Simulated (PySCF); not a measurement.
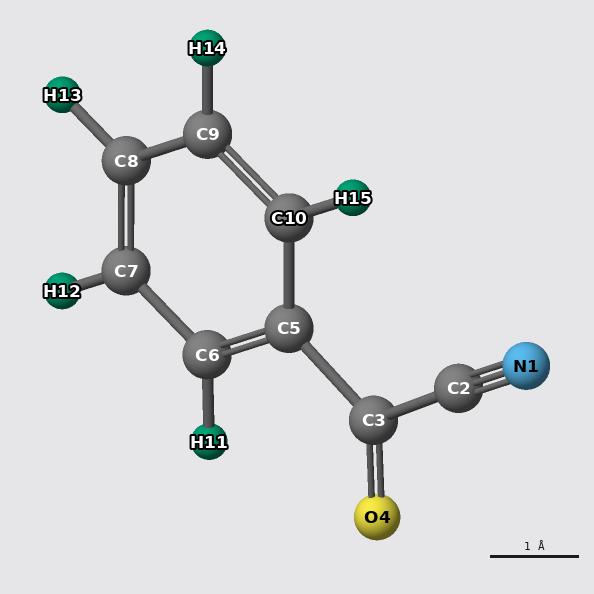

The geometry was computed by an optimisation with PBE0-D3(BJ)/def2-SVP. No frequency run is at hand to confirm it as a minimum.

Estimate the angles N1–C2–C3, C2–C3–O4, C3–C5–C6, C5–C6–C7, C5–C6–H11, C5–C10–H15, C6–C7–C8, C7–C8–C9, C7–C8–H13, C8–C7–H12, C9–C8–H13, C10–C9–H14.

```json
{"angle": "N1–C2–C3", "degrees": "178.5"}
{"angle": "C2–C3–O4", "degrees": "119.1"}
{"angle": "C3–C5–C6", "degrees": "117.9"}
{"angle": "C5–C6–C7", "degrees": "119.8"}
{"angle": "C5–C6–H11", "degrees": "118.5"}
{"angle": "C5–C10–H15", "degrees": "119.9"}
{"angle": "C6–C7–C8", "degrees": "119.9"}
{"angle": "C7–C8–C9", "degrees": "120.5"}
{"angle": "C7–C8–H13", "degrees": "119.8"}
{"angle": "C8–C7–H12", "degrees": "120.1"}
{"angle": "C9–C8–H13", "degrees": "119.8"}
{"angle": "C10–C9–H14", "degrees": "119.9"}
```

The PBE0-D3(BJ)/def2-SVP geometry optimisation behind this (15 atoms in its input) took 60 s of wall time on one thread (processor not recorded).
